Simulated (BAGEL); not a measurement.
# CH6NSi− (SMILES C[N-][SiH3]) at PBE0/def2-SVPD (density fitting with qzvpp-jkfit)

Aim: the energy change on altering one bond length of CH6NSi− at PBE0/def2-SVPD (density fitting with qzvpp-jkfit), from 2 runs. 

Program for the calculation: BAGEL 1.2.2.

## (1) The structure to begin with

CH6NSi− has 9 atoms, charge -1, and is taken as a singlet. As SMILES, `C[N-][SiH3]`. The shape is that of a GFN2-xTB optimisation.

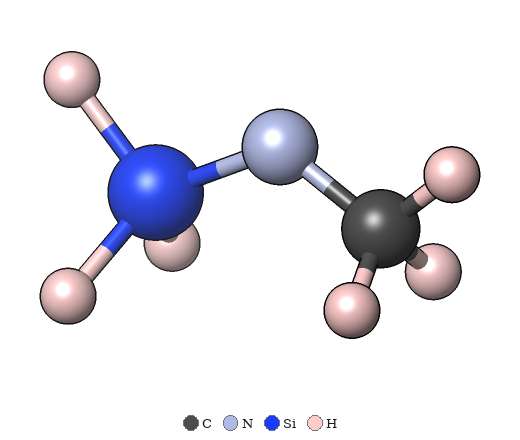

Viewed from a chosen angle; carbon dark grey, nitrogen light blue, silicon blue, hydrogen pink.

## (2) The energy at PBE0/def2-SVPD (density fitting with qzvpp-jkfit)

job.json

```json
{ "bagel" : [

{
  "title" : "molecule",
  "basis" : "def2-svpd.json",
  "df_basis" : "qzvpp-jkfit",
  "angstrom" : "true",
  "geometry" : [
    { "atom" : "C", "xyz" : [      -0.712670,       0.919970,      -0.811790 ] },
    { "atom" : "N", "xyz" : [      -0.509930,       0.391650,       0.487660 ] },
    { "atom" : "Si", "xyz" : [       0.578670,      -0.793220,       0.839100 ] },
    { "atom" : "H", "xyz" : [       0.184970,       1.402450,      -1.260460 ] },
    { "atom" : "H", "xyz" : [      -1.495620,       1.699930,      -0.774320 ] },
    { "atom" : "H", "xyz" : [      -1.052450,       0.176080,      -1.567380 ] },
    { "atom" : "H", "xyz" : [       2.062060,      -0.577760,       0.574520 ] },
    { "atom" : "H", "xyz" : [       0.451190,      -2.171650,       0.208950 ] },
    { "atom" : "H", "xyz" : [       0.493780,      -1.047460,       2.303720 ] }
  ]
},

{ "title" : "ks", "xc_func" : "pbe0", "charge" : -1 },

{ "title" : "print", "file" : "orbitals.molden", "orbitals" : "true" }

]}
```

The basis set def2-SVPD is read from a file made from the Basis Set Exchange's data (not shown).

Command:

```bash
$ BAGEL_NUM_THREADS=1 BAGEL job.json > job.out
```

What it wrote:

```text
* using 1 threads per process

  ===============================================================
  ===============================================================

  *** Geometry ***

  { "atom" : "C", "xyz" : [     -1.346751,      1.738491,     -1.534061 ] },
  { "atom" : "N", "xyz" : [     -0.963628,      0.740111,      0.921544 ] },
  { "atom" : "Si", "xyz" : [      1.093528,     -1.498969,      1.585669 ] },
  { "atom" : "H", "xyz" : [      0.349543,      2.650246,     -2.381924 ] },
  { "atom" : "H", "xyz" : [     -2.826312,      3.212402,     -1.463253 ] },
  { "atom" : "H", "xyz" : [     -1.988842,      0.332743,     -2.961919 ] },
  { "atom" : "H", "xyz" : [      3.896729,     -1.091808,      1.085685 ] },
  { "atom" : "H", "xyz" : [      0.852626,     -4.103824,      0.394858 ] },
  { "atom" : "H", "xyz" : [      0.933109,     -1.979413,      4.353400 ] },

  Number of auxiliary basis functions:      388

  Since a DF basis is specified, we compute 2- and 3-index integrals:
    o Being stored without compression. Storage requirement is 0.039 GB

  Number of basis functions:      112
  Number of electrons      :       33

    * METHOD: MOLECULE                             1.19

  *** Kohn-Sham DFT ***

    * Removing 15247 points whose weight is below 1.00e-10
    * Grid points: 118907

  === Nuclear Repulsion ===
   108.6015800137

       - DIIS with orbital gradients will be used.

  === KS iteration (pbe0 / def2-svpd.json) ===
      0       -359.15608250          0.10149436           2.05
      1       -354.45774408          0.11321812           1.59
      2       -359.36893217          0.10599276           1.28
      3       -381.24279607          0.08011809           1.36
      4       -385.41464612          0.01541803           1.30
      5       -385.43648339          0.01405238           1.52
      6       -385.47112486          0.01157928           1.34
      7       -385.51110201          0.00950102           1.39
      8       -385.53788103          0.00552134           1.48
      9       -385.55227886          0.00081524           1.28
     10       -385.55260554          0.00012599           1.33
     11       -385.55261204          0.00002747           1.38
     12       -385.55261239          0.00000745           1.33
     13       -385.55261242          0.00000343           1.24
     14       -385.55261242          0.00000040           1.72
     15       -385.55261242          0.00000036           1.29
     16       -385.55261243          0.00000006           1.73
     17       -385.55261243          0.00000001           1.28
    * SCF iteration converged.

    * Permanent dipole moment:
           (   -0.070177,    -0.065545,     0.552916) a.u.

    * METHOD: KS                                  29.13

    * METHOD: PRINT                                0.03

  ===============================================================
```

It took 31 s on 1 thread of Intel Xeon at 2.50GHz (Skylake/Cascade Lake), shared host; peak memory 0.58 GiB.

## (3) The distorted shape, same level

input.json

```json
{ "bagel" : [

{
  "title" : "molecule",
  "basis" : "def2-svpd.json",
  "df_basis" : "qzvpp-jkfit",
  "angstrom" : true,
  "geometry" : [
    { "atom" : "C", "xyz" : [    0.226857,   -0.015969,   -0.856753 ] },
    { "atom" : "N", "xyz" : [    0.429597,   -0.544289,    0.442697 ] },
    { "atom" : "Si", "xyz" : [    1.518197,   -1.729159,    0.794137 ] },
    { "atom" : "H", "xyz" : [    1.124497,    0.466511,   -1.305423 ] },
    { "atom" : "H", "xyz" : [   -1.495620,    1.699930,   -0.774320 ] },
    { "atom" : "H", "xyz" : [   -0.112923,   -0.759859,   -1.612343 ] },
    { "atom" : "H", "xyz" : [    3.001587,   -1.513699,    0.529557 ] },
    { "atom" : "H", "xyz" : [    1.390717,   -3.107589,    0.163987 ] },
    { "atom" : "H", "xyz" : [    1.433307,   -1.983399,    2.258757 ] }
  ]
},
{ "title" : "ks", "xc_func" : "pbe0", "charge" : -1 },
{ "title" : "print", "file" : "orbitals.molden", "orbitals" : true }

]}
```

The basis set def2-SVPD is read from a file made from the Basis Set Exchange's data (not shown).

Command:

```bash
$ BAGEL_NUM_THREADS=1 BAGEL input.json > input.out
```

What it wrote:

```text
* using 1 threads per process

  ===============================================================
  ===============================================================

  *** Geometry ***

  { "atom" : "C", "xyz" : [      0.428698,     -0.030177,     -1.619029 ] },
  { "atom" : "N", "xyz" : [      0.811821,     -1.028557,      0.836576 ] },
  { "atom" : "Si", "xyz" : [      2.868977,     -3.267637,      1.500701 ] },
  { "atom" : "H", "xyz" : [      2.124991,      0.881578,     -2.466892 ] },
  { "atom" : "H", "xyz" : [     -2.826312,      3.212402,     -1.463253 ] },
  { "atom" : "H", "xyz" : [     -0.213394,     -1.435925,     -3.046887 ] },
  { "atom" : "H", "xyz" : [      5.672177,     -2.860477,      1.000718 ] },
  { "atom" : "H", "xyz" : [      2.628074,     -5.872492,      0.309891 ] },
  { "atom" : "H", "xyz" : [      2.708558,     -3.748081,      4.268432 ] },

  Number of auxiliary basis functions:      388

  Since a DF basis is specified, we compute 2- and 3-index integrals:
    o Being stored without compression. Storage requirement is 0.039 GB

  Number of basis functions:      112
  Number of electrons      :       33

    * METHOD: MOLECULE                             0.69

  *** Kohn-Sham DFT ***

    * Removing 14050 points whose weight is below 1.00e-10
    * Grid points: 120104

  === Nuclear Repulsion ===
   105.5818856996

       - DIIS with orbital gradients will be used.

  === KS iteration (pbe0 / def2-svpd.json) ===
      0       -359.46807546          0.09792573           1.05
      1       -352.91969158          0.10738502           1.11
      2       -361.99625425          0.12058595           1.53
      3       -382.66807355          0.05535912           1.06
      4       -380.39502565          0.08092634           0.92
      5       -384.59987276          0.03110697           1.00
      6       -385.21997901          0.01741033           1.03
      7       -385.40776940          0.00506257           1.05
      8       -385.41731542          0.00341735           0.94
      9       -385.42256354          0.00113468           0.99
     10       -385.42322274          0.00047172           1.01
     11       -385.42342004          0.00010571           0.90
     12       -385.42343130          0.00002905           1.04
     13       -385.42343220          0.00000515           0.95
     14       -385.42343222          0.00000123           0.98
     15       -385.42343222          0.00000021           1.00
     16       -385.42343222          0.00000011           1.14
     17       -385.42343222          0.00000004           0.87
     18       -385.42343222          0.00000002           0.99
     19       -385.42343222          0.00000001           0.84
    * SCF iteration converged.

    * Permanent dipole moment:
           (   -1.707309,     1.741766,    -0.076797) a.u.

    * METHOD: KS                                  22.80

    * METHOD: PRINT                                0.03

  ===============================================================
```

Wall time 24 s (1 thread of Intel Xeon at 2.50GHz (Skylake/Cascade Lake), shared host); peak memory 0.59 GiB.

## (4) Outcome

Level: PBE0/def2-SVPD (density fitting with qzvpp-jkfit).

```
                                                              quantity          value
                                             first shape: total energy  -385.55261 Eh
                                              first shape: HOMO energy        0.05 eV
                                              first shape: LUMO energy        4.80 eV
    first shape: HOMO–LUMO gap (to an unbound level, set by the basis)        4.75 eV
                                         distorted shape: total energy  -385.42343 Eh
                                          distorted shape: HOMO energy       -0.86 eV
                                          distorted shape: LUMO energy        2.56 eV
distorted shape: HOMO–LUMO gap (to an unbound level, set by the basis)        3.43 eV
     energy change with the C1–H5 bond stretched from 1.106 to 2.433 Å       3.515 eV
```

With the C1–H5 bond stretched from 1.106 to 2.433 Å the energy rises by 3.52 eV (339 kJ/mol). The first shape isn't relaxed at this level, so the change isn't measured from a minimum. The HOMO (first shape) lies at positive energy, 0.05 eV; only total energies tell whether the electron is bound.
